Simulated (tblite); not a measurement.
# Run report: C2H9N3Si2, geometry relaxation (part 1 of 2)

C2H9N3Si2, computed with GFN2-xTB geometry optimisation, gas phase (tblite 0.8.0).

It belongs to a series of runs on one base structure; here: constitutional isomer.

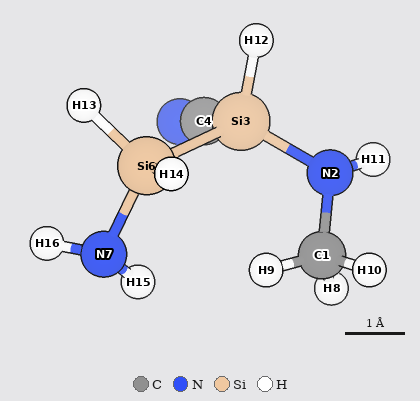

Fig. 1: The structure as given in the input (ball-and-stick view, seen at a tilt; atoms are numbered from 1 in the order of the input).

## Input file
```
{"job": {"kind": "relax", "xc": "GFN2-xTB", "basis": "xTB"}, "charge": 0, "multiplicity": 1}
C     -1.678700    -0.531400    -1.032300
N     -1.818600     0.410600     0.053900
Si    -0.319100     0.786100     0.920000
C      0.034300    -0.332100     2.282600
N      0.263600    -1.075100     3.170100
Si     1.468200     0.822100    -0.409400
N      2.055200    -0.803200    -0.841300
H     -2.002700    -1.523100    -0.695500
H     -0.663500    -0.541200    -1.469900
H     -2.369400    -0.177900    -1.834800
H     -2.648500     0.251500     0.647800
H     -0.471100     2.149300     1.447800
H      2.555600     1.474100     0.376400
H      1.269200     1.622200    -1.601900
H      1.350500    -1.537300    -0.659600
H      2.967400    -0.985700    -0.365200
```

The first line tells a small driver script what to run in tblite; the rest is the geometry in Å.

Machine: 1 CPU thread, shared host.

Launch command:
```bash
OMP_NUM_THREADS=1 python <driver script> task.json out
```

## What the program printed
```
step      E/eV     max force
  0    -572.53329    5.364
  1    -572.15369   16.541
  2    -572.86531    1.151
  3    -572.90492    0.599
  4    -572.95466    0.607
  5    -572.98511    0.723
  6    -573.01490    0.407
  7    -573.03344    0.373
  8    -573.05575    0.475
  9    -573.07460    0.484
 10    -573.08957    0.271
 11    -573.09957    0.269
 12    -573.10724    0.313
 13    -573.11347    0.303
 14    -573.11793    0.174
 15    -573.12060    0.100
 16    -573.12230    0.129
 17    -573.12381    0.132
 18    -573.12554    0.116
 19    -573.12724    0.117
 20    -573.12852    0.086
 21    -573.12943    0.087
 22    -573.13024    0.077
 23    -573.13102    0.080
 24    -573.13175    0.069
 25    -573.13238    0.065
 26    -573.13298    0.070
 27    -573.13363    0.083
 28    -573.13431    0.073
 29    -573.13487    0.061
 30    -573.13530    0.062
 31    -573.13573    0.059
 32    -573.13634    0.082
 33    -573.13724    0.119
 34    -573.13839    0.114
 35    -573.13943    0.079
 36    -573.14009    0.056
 37    -573.14047    0.045
 38    -573.14082    0.053
 39    -573.14138    0.065
 40    -573.14228    0.090
 41    -573.14347    0.086
 42    -573.14460    0.071
 43    -573.14564    0.074
 44    -573.14656    0.104
 45    -573.14813    0.142
 46    -573.15049    0.138
 47    -573.15253    0.100
 48    -573.15337    0.145
 49    -573.15503    0.137
 50    -573.15734    0.180
 51    -573.16245    0.408
 52    -573.16539    0.351
 53    -573.17119    0.332
 54    -573.17528    0.373
 55    -573.17839    0.156
 56    -573.18294    0.311
 57    -573.18749    0.409
 58    -573.19224    0.157
 59    -573.19523    0.185
 60    -573.19896    0.194
 61    -573.19862    0.392
 62    -573.20334    0.208
 63    -573.20519    0.144
 64    -573.20870    0.157
 65    -573.21040    0.214
 66    -573.21269    0.221
 67    -573.21409    0.122
 68    -573.21502    0.089
 69    -573.21555    0.080
 70    -573.21603    0.058
 71    -573.21658    0.093
 72    -573.21725    0.063
 73    -573.21808    0.094
 74    -573.21869    0.050
 75    -573.21909    0.050
 76    -573.21934    0.041
 77    -573.21957    0.042
 78    -573.21983    0.040
 79    -573.22009    0.052
 80    -573.22035    0.042
 81    -573.22059    0.045
 82    -573.22082    0.046
 83    -573.22105    0.039
 84    -573.22129    0.051
 85    -573.22153    0.045
 86    -573.22172    0.037
 87    -573.22191    0.040
 88    -573.22213    0.042
 89    -573.22240    0.063
 90    -573.22270    0.068
 91    -573.22295    0.063
 92    -573.22313    0.048
 93    -573.22330    0.038
 94    -573.22357    0.033
 95    -573.22389    0.042
 96    -573.22419    0.044
 97    -573.22444    0.037
 98    -573.22467    0.038
 99    -573.22492    0.035
100    -573.22515    0.024
101    -573.22526    0.019
102    -573.22530    0.011
103    -573.22532    0.028
104    -573.22534    0.017
105    -573.22536    0.013
106    -573.22539    0.015
107    -573.22543    0.017
108    -573.22547    0.011
109    -573.22549    0.009
```

## Trajectory as extended XYZ (Å, eV, eV/Å), 14 of the 110 frames kept, from step=0 to step=109
```
16
Properties=species:S:1:pos:R:3:forces:R:3 step=0 energy=-572.53329
C    -1.6787   -0.5314   -1.0323   -1.0730   0.1770  -0.6890
N    -1.8186    0.4106    0.0539    1.1780   0.2800   1.3820
Si   -0.3191    0.7861    0.9200   -1.9490   1.4280  -1.1580
C     0.0343   -0.3321    2.2826    0.8270  -3.2170   4.2120
N     0.2636   -1.0751    3.1701   -0.6310   2.1190  -2.6670
Si    1.4682    0.8221   -0.4094    1.6360  -0.7140  -0.4530
N     2.0552   -0.8032   -0.8413    0.0690   0.5910   0.9580
H    -2.0027   -1.5231   -0.6955    0.2930  -0.0900  -0.3960
H    -0.6635   -0.5412   -1.4699   -0.5670  -0.0660   0.4260
H    -2.3694   -0.1779   -1.8348    0.3150  -0.4650   0.2450
H    -2.6485    0.2515    0.6478    0.6060   0.0670  -0.7470
H    -0.4711    2.1493    1.4478   -0.2740  -0.1390   0.2560
H     2.5556    1.4741    0.3764   -0.1740  -0.1300  -0.2610
H     1.2692    1.6222   -1.6019    0.0210   0.0270  -0.3320
H     1.3505   -1.5373   -0.6596    1.0430   0.3670  -0.0780
H     2.9674   -0.9857   -0.3652   -1.3200  -0.2370  -0.6980
16
Properties=species:S:1:pos:R:3:forces:R:3 step=8 energy=-573.05575
C    -1.7380   -0.5326   -1.0457    0.2530   0.0020   0.1510
N    -1.7398    0.3638    0.0973   -0.2240  -0.2320  -0.2230
Si   -0.3263    0.8640    0.9454   -0.1150   0.0700  -0.0370
C    -0.0094   -0.3187    2.3732    0.1780  -0.2620   0.3540
N     0.2765   -1.1029    3.1667   -0.1680   0.3090  -0.3040
Si    1.5236    0.8564   -0.4148    0.1890  -0.2730   0.0820
N     2.0540   -0.7582   -0.7800   -0.0460  -0.0660   0.1050
H    -1.9925   -1.5622   -0.7680   -0.0920   0.0710   0.0190
H    -0.7270   -0.5462   -1.4411    0.0370  -0.0170  -0.2590
H    -2.4210   -0.2037   -1.8376    0.0170   0.0640   0.2290
H    -2.6236    0.3019    0.5813    0.0160   0.1770   0.0720
H    -0.5821    2.1788    1.5507   -0.1850  -0.1250   0.0900
H     2.6111    1.4868    0.3463    0.0430   0.0360  -0.1350
H     1.3093    1.5911   -1.6717    0.0760  -0.1010   0.0070
H     1.4290   -1.5462   -0.6811   -0.0930   0.1850  -0.0740
H     2.9485   -1.0631   -0.4325    0.1120   0.1610  -0.0780
16
Properties=species:S:1:pos:R:3:forces:R:3 step=17 energy=-573.12381
C    -1.7324   -0.5446   -1.0419    0.0190   0.0030  -0.0080
N    -1.7143    0.3302    0.1074   -0.0450  -0.0090  -0.1050
Si   -0.3266    0.8825    0.9588   -0.0160  -0.0300  -0.0580
C     0.0000   -0.2889    2.3911    0.0530  -0.1060   0.0570
N     0.2489   -1.0942    3.1703   -0.0190   0.0200   0.0450
Si    1.5492    0.8501   -0.3816    0.0910  -0.0080  -0.0210
N     2.0648   -0.7567   -0.7373   -0.0100  -0.0110  -0.0020
H    -1.9971   -1.5764   -0.7774   -0.0070   0.0670   0.0140
H    -0.7476   -0.5562   -1.5064   -0.0100   0.0240   0.0080
H    -2.4514   -0.1819   -1.7827   -0.0180  -0.0310   0.0350
H    -2.6192    0.3736    0.5521    0.0270   0.0240   0.0090
H    -0.7232    2.1282    1.6212   -0.0570   0.0320   0.0190
H     2.6724    1.5133    0.2874    0.0190   0.0150   0.0120
H     1.3571    1.5211   -1.6757   -0.0500   0.0310  -0.0270
H     1.4216   -1.5297   -0.7056    0.0350  -0.0150   0.0320
H     2.9903   -1.0615   -0.4912   -0.0110  -0.0070  -0.0100
16
Properties=species:S:1:pos:R:3:forces:R:3 step=25 energy=-573.13238
C    -1.7363   -0.5372   -1.0459   -0.0160  -0.0060  -0.0240
N    -1.7105    0.3597    0.0850   -0.0070  -0.0440  -0.0480
Si   -0.3147    0.8673    0.9555   -0.0490  -0.0300   0.0040
C     0.0151   -0.3145    2.3888   -0.0150  -0.0160   0.0410
N     0.2372   -1.0868    3.2090   -0.0060   0.0330  -0.0350
Si    1.5673    0.8526   -0.3850   -0.0100  -0.0250   0.0220
N     2.0722   -0.7602   -0.7343    0.0050  -0.0010   0.0040
H    -1.9964   -1.5646   -0.7641    0.0450   0.0180   0.0400
H    -0.7581   -0.5454   -1.5245   -0.0220   0.0000   0.0100
H    -2.4722   -0.1969   -1.7787   -0.0190   0.0210  -0.0090
H    -2.6093    0.3964    0.5442    0.0350   0.0290  -0.0100
H    -0.7684    2.0934    1.6256    0.0400  -0.0100   0.0280
H     2.6918    1.5226    0.2781   -0.0050  -0.0040  -0.0160
H     1.3390    1.5232   -1.6749    0.0000   0.0120  -0.0150
H     1.4329   -1.5355   -0.6815    0.0130   0.0130   0.0250
H     3.0028   -1.0651   -0.5087    0.0110   0.0100  -0.0180
16
Properties=species:S:1:pos:R:3:forces:R:3 step=34 energy=-573.13839
C    -1.7460   -0.5353   -1.0597    0.0080   0.0200   0.0510
N    -1.7105    0.3864    0.0543    0.0060  -0.0310  -0.0150
Si   -0.3146    0.8432    0.9546   -0.0530  -0.0200   0.0620
C    -0.0082   -0.3350    2.3995    0.0460  -0.0570   0.0200
N     0.2321   -1.0815    3.2388   -0.0480   0.0610  -0.0840
Si    1.5656    0.8485   -0.3848    0.0000  -0.0430   0.0440
N     2.0796   -0.7621   -0.7266    0.0100  -0.0290   0.0050
H    -1.9712   -1.5611   -0.7400    0.0040   0.0450  -0.0390
H    -0.7778   -0.5359   -1.5621   -0.0670   0.0200   0.0350
H    -2.5093   -0.2202   -1.7778    0.0390  -0.0410   0.0380
H    -2.6097    0.4431    0.5127    0.0440   0.0100  -0.0400
H    -0.7412    2.0591    1.6621    0.0080   0.0050  -0.0260
H     2.6922    1.5294    0.2603    0.0020   0.0190   0.0200
H     1.3242    1.5244   -1.6676   -0.0040   0.0120  -0.0580
H     1.4597   -1.5476   -0.6233    0.0040   0.0080   0.0190
H     3.0276   -1.0467   -0.5516    0.0010   0.0220  -0.0320
16
Properties=species:S:1:pos:R:3:forces:R:3 step=42 energy=-573.14460
C    -1.7533   -0.5346   -1.0582    0.0160   0.0240   0.0190
N    -1.7045    0.4058    0.0361   -0.0630   0.0220   0.0190
Si   -0.3157    0.8229    0.9608    0.0220   0.0200   0.0290
C    -0.0149   -0.3713    2.3914   -0.0340   0.0080   0.0460
N     0.1975   -1.0981    3.2543   -0.0070  -0.0030  -0.0710
Si    1.5579    0.8388   -0.3791    0.0540  -0.0260   0.0110
N     2.0873   -0.7678   -0.7075    0.0090  -0.0200   0.0010
H    -1.9407   -1.5623   -0.7250    0.0450   0.0000   0.0220
H    -0.8033   -0.5022   -1.5883    0.0090  -0.0620  -0.0240
H    -2.5489   -0.2606   -1.7535    0.0000   0.0430  -0.0150
H    -2.6118    0.5230    0.4606   -0.0310  -0.0050   0.0400
H    -0.7093    2.0453    1.6800   -0.0150  -0.0500  -0.0440
H     2.6702    1.5490    0.2606    0.0120   0.0290   0.0220
H     1.3149    1.5019   -1.6689   -0.0030   0.0220  -0.0550
H     1.5061   -1.5679   -0.5249    0.0410  -0.0010   0.0300
H     3.0609   -1.0130   -0.6496   -0.0550  -0.0010  -0.0320
16
Properties=species:S:1:pos:R:3:forces:R:3 step=50 energy=-573.15734
C    -1.7607   -0.5250   -1.0431    0.0420   0.0020  -0.0070
N    -1.7113    0.4395    0.0282   -0.0420   0.0170  -0.0420
Si   -0.3118    0.8004    0.9537    0.0360   0.1300   0.1190
C    -0.0519   -0.3993    2.3883    0.0110  -0.0840   0.0300
N     0.1435   -1.1620    3.2248   -0.0300   0.0760  -0.1030
Si    1.5634    0.8297   -0.3844    0.0570  -0.0820   0.1120
N     2.0986   -0.7808   -0.6851   -0.0140  -0.0030  -0.0170
H    -1.8862   -1.5523   -0.6881   -0.0600  -0.0550   0.0570
H    -0.8295   -0.4758   -1.6025    0.0770  -0.0090  -0.0400
H    -2.5799   -0.2926   -1.7208   -0.0820   0.0230  -0.0460
H    -2.6194    0.6108    0.4318   -0.0100  -0.0590   0.0240
H    -0.6937    2.0333    1.6624    0.0170  -0.0470  -0.0130
H     2.6332    1.5919    0.2820   -0.0140  -0.0080  -0.0470
H     1.3194    1.4689   -1.6853    0.0300   0.0220  -0.0470
H     1.6043   -1.5915   -0.3507    0.0690   0.0710   0.0340
H     3.0745   -0.9863   -0.8226   -0.0880   0.0060  -0.0150
```

Run time: the GFN2-xTB geometry optimisation behind this (16 atoms in its input) took 0.83 s on one thread of Arm Neoverse V1, with a peak memory of 0.18 GiB. The machine was shared with other jobs, which can slow a run.
